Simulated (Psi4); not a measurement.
Geometry relaxation of GaH₃ (part 1 of 3)

GaH₃, SMILES [GaH3], computed with wB97X-D/def2-TZVP, RKS (Psi4 1.11).

The run did not end well. The geometry comes from this level: PBE0-D4/def2-TZVP.

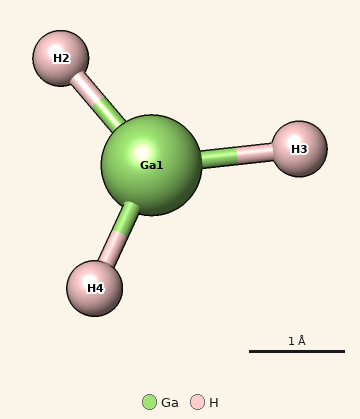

Fig. 1: The structure as given in the input (ball-and-stick view, seen at a tilt; atoms are numbered from 1 in the order of the input). Sticks mark near contacts.

**Input (gah3.inp)**
```
memory 1600 MB

molecule {
  Ga     0.013400    -0.014900    -0.004600
  H      1.252400     0.343800     0.887700
  H     -0.552100    -1.477800    -0.009700
  H     -0.658400     1.088700    -0.893700
  units angstrom
  symmetry c1
}

set {
  basis def2-TZVP
  puream true
  scf_type pk
  dft_radial_points 50
  dft_spherical_points 194
  g_convergence gau_tight
  geom_maxiter 50
}

e, wfn = optimize("wb97x-d", return_wfn=True)
```

Command:
```bash
psi4 gah3.inp gah3.out -n 1
```

**The program's output**
```
Psi4 1.11 release

gradient() will perform analytic gradient computation.

   => Loading Basis Set <=

    Name: DEF2-TZVP
    Role: ORBITAL
    Keyword: BASIS

   => WB97X-D: Empirical Dispersion <=

    Chai and Head-Gordon Dispersion Correction

        s6 =       1.000000

         ---------------------------------------------------------
                                   SCF
                              RKS Reference
                        1 Threads,   1525 MiB Core
         ---------------------------------------------------------

  ==> Geometry <==

    Molecular point group: c1
    Full point group: C1

    Geometry (in Angstrom), charge = 0, multiplicity = 1:

       Center              X                  Y                   Z               Mass
    ------------   -----------------  -----------------  -----------------  -----------------
         GA          -0.000023812720     0.000008404489     0.000026614217    68.925573500000
         H            1.238976187280     0.358708404489     0.892326614217     1.007825032230
         H           -0.565523812720    -1.462891595511    -0.005073385783     1.007825032230
         H           -0.671823812720     1.103608404489    -0.889073385783     1.007825032230

  Running in c1 symmetry.

  Rotational constants: A =      4.53335  B =      4.53309  C =      2.26661 [cm^-1]
  Rotational constants: A = 135906.45344  B = 135898.64237  C =  67951.31415 [MHz]
  Nuclear repulsion =   31.962558411197463

  Charge       = 0
  Multiplicity = 1
  Electrons    = 34
  Nalpha       = 17
  Nbeta        = 17

  ==> Algorithm <==

  SCF Algorithm Type is PK.
  DIIS enabled.
  MOM disabled.
  Fractional occupation disabled.
  Guess Type is SAD.
  Energy threshold   = 1.00e-08
  Density threshold  = 1.00e-08
  Integral threshold = 1.00e-12

  ==> Primary Basis <==

  Basis Set: DEF2-TZVP
    Blend: DEF2-TZVP
    Number of shells: 28
    Number of basis functions: 66
    Number of Cartesian functions: 73
    Spherical Harmonics?: true
    Max angular momentum: 3

  ==> DFT Potential <==

   => LibXC <=

    Version 7.1.2

   => Composite Functional: WB97X-D <=

    wB97X-D Hyb-GGA Exchange-Correlation Functional

    Deriv               =              1
    GGA                 =           TRUE
    Meta                =          FALSE

    Exchange Hybrid     =           TRUE
    MP2 Hybrid          =          FALSE

   => Exchange-Correlation Functionals <=

    1.0000   wB97X-D range-separated functional

   => Exact (HF) Exchange <=

    0.7780            HF,LR [omega = 0.2000]
    0.2220               HF

   => LibXC Density Thresholds  <==

    XC_HYB_GGA_XC_WB97X_D:  1.00E-14

   => Molecular Quadrature <=

    Radial Scheme          =       TREUTLER
    Pruning Scheme         =           NONE
    Nuclear Scheme         =       TREUTLER

    Blocking Scheme        =         OCTREE
    BS radius alpha        =              1
    Pruning alpha          =              1
    Radial Points          =             50
    Spherical Points       =            194
    Total Points           =          37925
    Total Blocks           =            349
    Max Points             =            256
    Max Functions          =             66
    Weights Tolerance      =       1.00E-15

  ==> Integral Setup <==

  Using in-core PK algorithm.
   Calculation information:
      Number of atoms:                   4
      Number of AO shells:              28
      Number of primitives:             56
      Number of atomic orbitals:        73
      Number of basis functions:        66

      Integral cutoff                 1.00e-12
      Number of threads:                 1

  Performing in-core PK
  Using 7336098 doubles for integral storage.
  We computed 82590 shell quartets total.
  Whereas there are 82621 unique shell quartets.

  Computing range-separated integrals for PK
  We computed 82590 wK shell quartets total.
  Whereas there are 82621 wK unique shell quartets.

  ==> DiskJK: Disk-Based J/K Matrices <==

    J tasked:                  Yes
    K tasked:                  Yes
    wK tasked:                 Yes
    Omega:               2.000E-01
    Memory [MiB]:             1077
    Schwarz Cutoff:          1E-12

  Cached 100.0% of DFT collocation blocks in 0.065 [GiB].

  Minimum eigenvalue in the overlap matrix is 9.6314589795E-03.
  Reciprocal condition number of the overlap matrix is 2.1631308156E-03.
    Using symmetric orthogonalization.

  ==> Pre-Iterations <==

  SCF Guess: Superposition of Atomic Densities via on-the-fly atomic UHF (no occupation information).

   -------------------------
    Irrep   Nso     Nmo
   -------------------------
     A         66      66
   -------------------------
    Total      66      66
   -------------------------

  ==> Iterations <==

                        Total Energy        Delta E     RMS |[F,P]|

   @RKS iter SAD: -1923.09700151828088   -1.92310e+03   0.00000e+00
   @RKS iter   1: -1924.71597782594449   -1.61898e+00   4.96421e-02 DIIS/ADIIS
   @RKS iter   2: -1890.82614008049745    3.38898e+01   1.78763e-01 ADIIS
   @RKS iter   3: -1925.09842909025951   -3.42723e+01   5.23437e-02 DIIS/ADIIS
   @RKS iter   4: -1926.68572274640405   -1.58729e+00   1.62203e-03 DIIS/ADIIS
   @RKS iter   5: -1926.68843508130726   -2.71233e-03   1.70363e-04 DIIS/ADIIS
   @RKS iter   6: -1926.68852148181600   -8.64005e-05   2.99850e-05 DIIS
   @RKS iter   7: -1926.68852667555279   -5.19374e-06   4.68532e-06 DIIS
   @RKS iter   8: -1926.68852686718469   -1.91632e-07   1.03090e-06 DIIS
   @RKS iter   9: -1926.68852687137883   -4.19413e-09   7.33659e-08 DIIS
   @RKS iter  10: -1926.68852687140270   -2.38742e-11   5.59260e-09 DIIS
  Energy and wave function converged.

  ==> Post-Iterations <==

   Electrons on quadrature grid:
      Ntotal   =   34.0000189576 ; deviation = 1.896e-05

    Orbital Energies [Eh]
    ---------------------

    Doubly Occupied:

       1A   -372.799451     2A    -46.079220     3A    -40.812694
       4A    -40.807949     5A    -40.807946     6A     -5.613334
       7A     -3.896812     8A     -3.883716     9A     -3.883701
      10A     -0.936133    11A     -0.930251    12A     -0.930240
      13A     -0.923644    14A     -0.923586    15A     -0.546983
      16A     -0.386447    17A     -0.386391

    Virtual:

      18A     -0.005510    19A      0.106324    20A      0.133667
      21A      0.133693    22A      0.221527    23A      0.243366
      24A      0.243380    25A      0.261571    26A      0.261615
      27A      0.315217    28A      0.380524    29A      0.381837
      30A      0.381874    31A      0.453770    32A      0.563700
      33A      0.563715    34A      0.862906    35A      0.863006
      36A      0.895849    37A      0.950497    38A      0.952271
      39A      0.966988    40A      0.967034    41A      1.034216
      42A      1.034407    43A      1.120018    44A      1.120091
      45A      1.235380    46A      1.793859    47A      1.793898
      48A      1.874345    49A      1.947341    50A      1.947406
      51A      2.206509    52A      2.298582    53A      2.314476
      54A      2.314531    55A      2.351549    56A      2.351632
      57A      2.457554    58A      2.457862    59A      2.465822
      60A      2.650942    61A      2.896807    62A      2.896875
      63A      3.260807    64A      3.606622    65A      3.606722
      66A      5.105487

    Final Occupation by Irrep:
              A
    DOCC [    17 ]
    NA   [    17 ]
    NB   [    17 ]

  @RKS Final Energy: -1926.68852687140270

   => Energetics <=

    Nuclear Repulsion Energy =             31.9625584111974632
    One-Electron Energy =               -2749.2337653156614579
    Two-Electron Energy =                 847.3353789626435173
    DFT Exchange-Correlation Energy =     -56.7523177259929383
    Empirical Dispersion Energy =          -0.0003812035890464
    VV10 Nonlocal Energy =                  0.0000000000000000
    Total Energy =                      -1926.6885268714027006

Computation Completed

Properties will be evaluated at   0.000000,   0.000000,   0.000000 [a0]

Properties computed using the SCF density matrix

 Multipole Moments:

 ------------------------------------------------------------------------------------
     Multipole            Electronic (a.u.)      Nuclear  (a.u.)        Total (a.u.)
 ------------------------------------------------------------------------------------

 L = 1.  Multiply by 2.5417464519 to convert [e a0] to [Debye]
 Dipole X            :         -0.0021422            0.0016826           -0.0004596
 Dipole Y            :          0.0007070           -0.0005938            0.0001132
 Dipole Z            :          0.0030610           -0.0018805            0.0011805
 Magnitude           :                                                    0.0012718

 ------------------------------------------------------------------------------------

	total time  =          2 seconds =       0.03 minutes

         ------------------------------------------------------------
                                   SCF GRAD
         ------------------------------------------------------------

  ==> Geometry <==

    Molecular point group: c1
    Full point group: C1

    Geometry (in Angstrom), charge = 0, multiplicity = 1:

       Center              X                  Y                   Z               Mass
    ------------   -----------------  -----------------  -----------------  -----------------
         GA          -0.000023812720     0.000008404489     0.000026614217    68.925573500000
         H            1.238976187280     0.358708404489     0.892326614217     1.007825032230
         H           -0.565523812720    -1.462891595511    -0.005073385783     1.007825032230
         H           -0.671823812720     1.103608404489    -0.889073385783     1.007825032230

  Nuclear repulsion =   31.962558411197463

  ==> Basis Set <==

  Basis Set: DEF2-TZVP
    Blend: DEF2-TZVP
    Number of shells: 28
    Number of basis functions: 66
    Number of Cartesian functions: 73
    Spherical Harmonics?: true
    Max angular momentum: 3

  ==> DirectJKGrad: Integral-Direct SCF Gradients <==

    Gradient:                    1
    J tasked:                  Yes
    K tasked:                  Yes
    wK tasked:                 Yes
    Omega:               2.000E-01
    Integrals threads:           1
    Schwarz Cutoff:          1E-12

   => Molecular Quadrature <=

    Radial Scheme          =       TREUTLER
    Pruning Scheme         =           NONE
    Nuclear Scheme         =       TREUTLER

    Blocking Scheme        =         OCTREE
    BS radius alpha        =              1
    Pruning alpha          =              1
    Radial Points          =             50
    Spherical Points       =            194
    Total Points           =          37925
    Total Blocks           =            349
    Max Points             =            256
    Max Functions          =             66
    Weights Tolerance      =       1.00E-15

  -Total Gradient:
     Atom            X                  Y                   Z
    ------   -----------------  -----------------  -----------------
       1        0.000167126535    -0.000163388249     0.000326480534
       2        0.000722312446     0.000034688898     0.000532798891
       3       -0.000270418282    -0.000845571148     0.000003537612
       4       -0.000220890186     0.000735204431    -0.000454268929

	total time  =          4 seconds =       0.07 minutes

    			-----------------------------------------

    			 OPTKING 3.0: for geometry optimizations

    			        with contributions from

    			-----------------------------------------

	                            ===> Fragment 1 <==

	 Z (Atomic Numbers)          Masses                          Geom
	      31.000000            68.925573         -0.00004500  0.00001588  0.00005029
	       1.000000             1.007825          2.34132567  0.67786064  1.68625292
	       1.000000             1.007825         -1.06868512 -2.76446447 -0.00958731
	       1.000000             1.007825         -1.26956301  2.08551763 -1.68010520

	 - Coordinate -           - BOHR/RAD -       - ANG/DEG -
	 R(1,2)           =         2.963911           1.568434
	 R(1,3)           =         2.963855           1.568404
	 R(1,4)           =         2.963767           1.568358
	 B(2,1,3)         =         2.094385         119.999403
	 B(2,1,4)         =         2.094353         119.997568
	 B(3,1,4)         =         2.094446         120.002937
	 O(2,1,3,4)       =         0.001668           0.095577
	 O(3,1,2,4)       =        -0.001668          -0.095571
	 O(4,1,2,3)       =         0.001668           0.095573

	        --- Internal Coordinate Step in ANG or DEG, aJ/ANG or AJ/DEG ---
	-------------------------------------------------------------------------------
	           Coordinate      Previous         Force          Change          New
	           ----------      --------        ------          ------        ------
	               R(1,2)       1.56843       -0.00625       -0.00283       1.56560
	               R(1,3)       1.56840       -0.00714       -0.00323       1.56517
	               R(1,4)       1.56836       -0.00834       -0.00378       1.56458
	             B(2,1,3)     119.99940       -0.00000       -0.02286     119.97655
	             B(2,1,4)     119.99757        0.00000        0.01081     120.00838
	             B(3,1,4)     120.00294       -0.00000       -0.02032     119.98261
	           O(2,1,3,4)       0.09558       -0.00000       -1.89018      -1.79460
	           O(3,1,2,4)      -0.09557        0.00000        1.89064       1.79507
	           O(4,1,2,3)       0.09557       -0.00000       -1.89007      -1.79449
	-------------------------------------------------------------------------------

	                                 ==> Convergence Check <==

	Measures of convergence in internal coordinates in au.

	Criteria marked as inactive (o), active & met (*), and active & unmet ( ).

	----------------------------------------------------------------------------------------------~
	   Step    Total Energy     Delta E     Max Force     RMS Force      Max Disp      RMS Disp   ~
	----------------------------------------------------------------------------------------------~
	  Convergence Criteria              o    1.50e-05 *    1.00e-05 *    6.00e-05 *    4.00e-05 *~
	----------------------------------------------------------------------------------------------~
	     1   -1926.68852687   -1.93e+03 o    1.01e-03      5.12e-04      3.30e-02      1.94e-02    ~
	----------------------------------------------------------------------------------------------

Next Geometry in Ang
	Fragment 1 (Ang)

	   Ga   0.0077845968  -0.0028275717  -0.0098601821
	    H   1.2339530094   0.3589552492   0.8938758119
	    H  -0.5670427553  -1.4585989524  -0.0019391115
	    H  -0.6730901018   1.1019048928  -0.8838700614

    Structure for next step:
    Molecular point group: c1
    Full point group: C1

    Geometry (in Angstrom), charge = 0, multiplicity = 1:

    GA           0.000413691916    -0.000150495058    -0.000527342286
    H            1.226582104471     0.361632325865     0.903208651733
    H           -0.574413660191    -1.455921875687     0.007393728336
    H           -0.680461006642     1.104581969504    -0.874537221589

gradient() will perform analytic gradient computation.

  ==> Geometry <==

    Molecular point group: c1
    Full point group: C1

    Geometry (in Angstrom), charge = 0, multiplicity = 1:
```

Cost: the Psi4 run behind this (4 atoms in its input) was stopped at its time limit after 3.5 min of wall time on one thread of AMD EPYC 7B13 (Zen 3). The host was shared with other jobs.
